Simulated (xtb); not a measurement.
Geometry relaxation, with input and output: CH2Cl4Si (part 1 of 2)

- system: CH2Cl4Si
- method: GFN1-xTB (xtb 6.7.1)

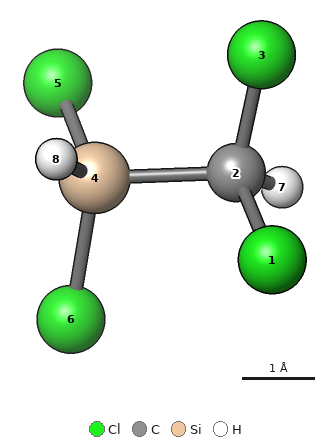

Figure 1. The structure as given in the input (ball-and-stick view, seen at a tilt; atoms are numbered from 1 in the order of the input). Bond lengths as drawn: Cl–Si 2.02 to 2.12 Å, C–Cl 1.76 to 1.85 Å, C–H 1.06 Å, C–Si 1.99 Å and H–Si 1.40 Å.

Input file (struc.tmol):
```
$coord
      0.891346018463      2.627475203680      3.407478558880  cl
      1.066504732955     -0.308422200800      1.514558797104  c
      4.136232541581     -0.778812827742      0.313807920255  cl
     -1.099121405866      0.172399714350     -1.521380708414  si
     -0.900322217555     -3.082540151751     -3.523205386752  cl
     -4.753265915794      0.577292433812      0.081806243935  cl
      0.743210387554     -1.784052639737      2.843678769598  h
     -0.233532354481      2.327027647125     -2.794016767043  h
$end
```

Run on 1 thread of Intel Xeon @ 2.70GHz, 189 GiB of memory available, shared host.

Launch command:
```bash
xtb -c 0 --uhf 0 --gfn 1 -o crude --parallel 1 -- struc.tmol > xtb.out
```

What the program printed:
```
* xtb version 6.7.1
   ID    Z sym.   atoms
    1   17 cl     1, 3, 5, 6
    2    6 c      2
    3   14 si     4
    4    1 h      7, 8

           -------------------------------------------------
          |                Calculation Setup                |
           -------------------------------------------------

          program call               : xtb -c 0 --uhf 0 --gfn 1 -o crude --parallel 1 -- struc.tmol
          coordinate file            : struc.tmol
          omp threads                :                     1

           -------------------------------------------------
          |                 G F N 1 - x T B                 |
           -------------------------------------------------

      * Hamiltonian:
        H0-scaling (s, p, d)           1.850000    2.250000    2.000000
        zeta-weighting                 0.000000
      * Dispersion:
        s8                             2.400000
        a1                             0.630000
        a2                             5.000000
        s9                             0.000000
      * Repulsion:
        kExp                           1.500000
        rExp                           1.000000
      * Coulomb:
        alpha                          2.000000
        third order                    atomic
        anisotropic                    false
      * Halogen bond correction:
        rad-scale                      1.300000
        damping                        0.440000

          ...................................................
          :                      SETUP                      :
          :.................................................:
          :  # basis functions                  58          :
          :  # atomic orbitals                  53          :
          :  # shells                           21          :
          :  # electrons                        38          :
          :  # halogen bonds                     0          :
          :  max. iterations                   250          :
          :  Hamiltonian                  GFN1-xTB          :
          :  restarted?                      false          :
          :  GBSA solvation                  false          :
          :  PC potential                    false          :
          :  electronic temp.          300.0000000     K    :
          :  accuracy                    1.0000000          :
          :  -> integral cutoff          0.2500000E+02      :
          :  -> integral neglect         0.1000000E-07      :
          :  -> SCF convergence          0.1000000E-05 Eh   :
          :  -> wf. convergence          0.2000000E-04 e    :
          :  Broyden damping             0.4000000          :
          :  net charge                          0          :
          :  unpaired electrons                  0          :
          ...................................................

 iter      E             dE          RMSdq      gap      omega  full diag
   1    -22.2393012 -0.222393E+02  0.656E+00    5.25       0.0  T
   2    -22.2504191 -0.111180E-01  0.395E+00    5.19       1.0  T
   3    -22.2481244  0.229474E-02  0.700E-01    5.23       1.0  T
   4    -22.2518016 -0.367723E-02  0.177E-01    5.21       1.0  T
   5    -22.2519732 -0.171606E-03  0.638E-02    5.21       1.0  T
   6    -22.2519813 -0.803752E-05  0.135E-02    5.21       2.6  T
   7    -22.2519815 -0.234655E-06  0.206E-03    5.21      17.1  T
   8    -22.2519815 -0.242370E-07  0.781E-04    5.21      45.3  T
   9    -22.2519815 -0.419980E-08  0.890E-05    5.21     397.3  T
  10    -22.2519815 -0.178666E-10  0.174E-05    5.21    2030.8  T

   *** convergence criteria satisfied after 10 iterations ***

         #    Occupation            Energy/Eh            Energy/eV
      -------------------------------------------------------------
         1        2.0000           -0.9355769             -25.4583
       ...           ...                  ...                  ...
        13        2.0000           -0.4894385             -13.3183
        14        2.0000           -0.4843867             -13.1808
        15        2.0000           -0.4791562             -13.0385
        16        2.0000           -0.4670341             -12.7086
        17        2.0000           -0.4586455             -12.4804
        18        2.0000           -0.4549333             -12.3794
        19        2.0000           -0.4259913             -11.5918 (HOMO)
        20                         -0.2344813              -6.3806 (LUMO)
        21                         -0.2030145              -5.5243
        22                         -0.1933001              -5.2600
        23                         -0.1741992              -4.7402
        24                         -0.1424773              -3.8770
       ...                                ...                  ...
        53                          1.5764171              42.8965
      -------------------------------------------------------------
                  HL-Gap            0.1915099 Eh            5.2113 eV
             Fermi-level           -0.3302363 Eh           -8.9862 eV

 SCC (total)                   0 d,  0 h,  0 min,  0.016 sec
 SCC setup                      ...        0 min,  0.000 sec (  0.607%)
 Dispersion                     ...        0 min,  0.000 sec (  0.207%)
 classical contributions        ...        0 min,  0.000 sec (  0.076%)
 integral evaluation            ...        0 min,  0.004 sec ( 26.325%)
 iterations                     ...        0 min,  0.005 sec ( 29.006%)
 molecular gradient             ...        0 min,  0.007 sec ( 42.604%)
 printout                       ...        0 min,  0.000 sec (  1.116%)

         :::::::::::::::::::::::::::::::::::::::::::::::::::::
         ::                     SUMMARY                     ::
         :::::::::::::::::::::::::::::::::::::::::::::::::::::
         :: total energy             -22.186680387096 Eh    ::
         :: gradient norm              0.077386786817 Eh/a0 ::
         :: HOMO-LUMO gap              5.211250552472 eV    ::
         ::.................................................::
         :: SCC energy               -22.251981541348 Eh    ::
         :: -> electrostatic           0.006525950888 Eh    ::
         :: repulsion energy           0.070449013888 Eh    ::
         :: dispersion energy         -0.005147859636 Eh    ::
         :: halogen bond corr.         0.000000000000 Eh    ::
         :: add. restraining           0.000000000000 Eh    ::
         :: total charge               0.000000000000 e     ::
         :::::::::::::::::::::::::::::::::::::::::::::::::::::

      -----------------------------------------------------------
     |                   =====================                   |
     |                        A N C O P T                        |
     |                   =====================                   |
     |               Approximate Normal Coordinate               |
     |                Rational Function Optimizer                |
      -----------------------------------------------------------
      -----------------------------------------------------------
     |                   =====================                   |
     |                        A N C O P T                        |
     |                   =====================                   |
     |               Approximate Normal Coordinate               |
     |                Rational Function Optimizer                |
      -----------------------------------------------------------

          ...................................................
          :                      SETUP                      :
          :.................................................:
          :   optimization level             crude          :
          :   max. optcycles                   200          :
          :   ANC micro-cycles                  20          :
          :   degrees of freedom                18          :
          :.................................................:
          :   RF solver                   davidson          :
          :   write xtbopt.log                true          :
          :   linear?                        false          :
          :   energy convergence         0.5000000E-03 Eh   :
          :   grad. convergence          0.1000000E-01 Eh/α :
          :   maxmium RF displ.          1.0000000          :
          :   Hlow (freq-cutoff)         0.1000000E-01      :
          :   Hmax (freq-cutoff)         5.0000000          :
          :   S6 in model hess.         20.0000000          :
          ...................................................

generating ANC from exact Hessian ...
Using Lindh-Hessian (1995)
 Shifting diagonal of input Hessian by    8.2817933671709455E-003
 Lowest  eigenvalues of input Hessian
    0.000000    0.000000    0.000000    0.000000    0.000000    0.000000
    0.010000    0.011180    0.012026    0.014452    0.017659    0.019026
    0.029199    0.031395    0.046939    0.072450    0.108227    0.171619
 Highest eigenvalues
    0.305391    0.379331    0.669856    0.707646    0.984742    1.099747

........................................................................
.............................. CYCLE    1 ..............................
........................................................................

 iter      E             dE          RMSdq      gap      omega  full diag
   1    -22.2519815 -0.222520E+02  0.586E-06    5.21       0.0  T
   2    -22.2519815 -0.174083E-12  0.173E-06    5.21   20467.5  T
   3    -22.2519815 -0.390799E-13  0.122E-06    5.21   28972.3  T
     SCC iter.                  ...        0 min,  0.002 sec
     gradient                   ...        0 min,  0.007 sec
 * total energy  :   -22.1866804 Eh     change       -0.2504663E-11 Eh
   gradient norm :     0.0773850 Eh/α   predicted     0.0000000E+00 (-100.00%)
   displ. norm   :     0.3895410 α      lambda       -0.1782369E-01
   maximum displ.:     0.1917149 α      in ANC's #4, #12, #10, ...

........................................................................
.............................. CYCLE    2 ..............................
........................................................................

 iter      E             dE          RMSdq      gap      omega  full diag
   1    -22.2686573 -0.222687E+02  0.526E-01    5.38       0.0  T
   2    -22.2697890 -0.113178E-02  0.197E-01    5.37       1.0  T
   3    -22.2699634 -0.174385E-03  0.106E-01    5.37       1.0  T
   4    -22.2699939 -0.304591E-04  0.278E-02    5.36       1.3  T
   5    -22.2699943 -0.376853E-06  0.307E-03    5.36      11.5  T
   6    -22.2699943 -0.214436E-07  0.141E-03    5.36      25.0  T
   7    -22.2699943 -0.141408E-08  0.220E-04    5.36     161.0  T
   8    -22.2699943 -0.153989E-09  0.510E-05    5.36     692.8  T
   9    -22.2699943 -0.179092E-10  0.584E-06    5.36    6049.2  T
     SCC iter.                  ...        0 min,  0.004 sec
     gradient                   ...        0 min,  0.008 sec
 * total energy  :   -22.1956592 Eh     change       -0.8978824E-02 Eh
   gradient norm :     0.0237773 Eh/α   predicted    -0.1026415E-01 (  14.32%)
   displ. norm   :     0.2105080 α      lambda       -0.1779864E-02
   maximum displ.:     0.1512451 α      in ANC's #4, #5, #2, ...

........................................................................
.............................. CYCLE    3 ..............................
........................................................................

 iter      E             dE          RMSdq      gap      omega  full diag
   1    -22.2658140 -0.222658E+02  0.825E-02    5.46       0.0  T
   2    -22.2658388 -0.247472E-04  0.350E-02    5.45       1.0  T
   3    -22.2658417 -0.291976E-05  0.152E-02    5.45       2.3  T
   4    -22.2658422 -0.532916E-06  0.549E-03    5.45       6.4  T
   5    -22.2658423 -0.451871E-08  0.262E-03    5.45      13.5  T
   6    -22.2658423 -0.149914E-07  0.126E-04    5.45     279.9  T
   7    -22.2658423 -0.457554E-10  0.114E-05    5.45    3102.2  T
     SCC iter.                  ...        0 min,  0.003 sec
     gradient                   ...        0 min,  0.007 sec
 * total energy  :   -22.1963308 Eh     change       -0.6716388E-03 Eh
   gradient norm :     0.0118691 Eh/α   predicted    -0.9293697E-03 (  38.37%)
   displ. norm   :     0.1771649 α      lambda       -0.9128486E-03
   maximum displ.:     0.1169576 α      in ANC's #5, #3, #2, ...

........................................................................
.............................. CYCLE    4 ..............................
........................................................................

 iter      E             dE          RMSdq      gap      omega  full diag
   1    -22.2671700 -0.222672E+02  0.530E-02    5.52       0.0  T
   2    -22.2671776 -0.764463E-05  0.255E-02    5.52       1.4  T
   3    -22.2671784 -0.806146E-06  0.112E-02    5.52       3.2  T
   4    -22.2671787 -0.323374E-06  0.411E-03    5.52       8.6  T
   5    -22.2671787 -0.112451E-07  0.976E-04    5.52      36.2  T
   6    -22.2671787 -0.253502E-08  0.209E-04    5.52     168.9  T
   7    -22.2671787 -0.954294E-10  0.953E-06    5.52    3709.8  T
   8    -22.2671787  0.000000E+00  0.345E-06    5.52   10258.7  T
     SCC iter.                  ...        0 min,  0.004 sec
     gradient                   ...        0 min,  0.007 sec
 * total energy  :   -22.1966813 Eh     change       -0.3504048E-03 Eh
   gradient norm :     0.0075584 Eh/α   predicted    -0.4707502E-03 (  34.34%)
   displ. norm   :     0.0911382 α      lambda       -0.2641702E-03
   maximum displ.:     0.0685105 α      in ANC's #4, #8, #5, ...

   *** GEOMETRY OPTIMIZATION CONVERGED AFTER 4 ITERATIONS ***

------------------------------------------------------------------------
 total energy gain   :        -0.0100009 Eh       -6.2756 kcal/mol
 total RMSD          :         0.1771714 a0        0.0938 Å
 total power (kW/mol):        -6.5643183 (step) -432.4755 (real)
------------------------------------------------------------------------
```

Run time: the xtb run behind this (8 atoms in its input) took 0.13 s on one thread of Intel Xeon at 2.7 GHz. The machine was shared with other jobs.
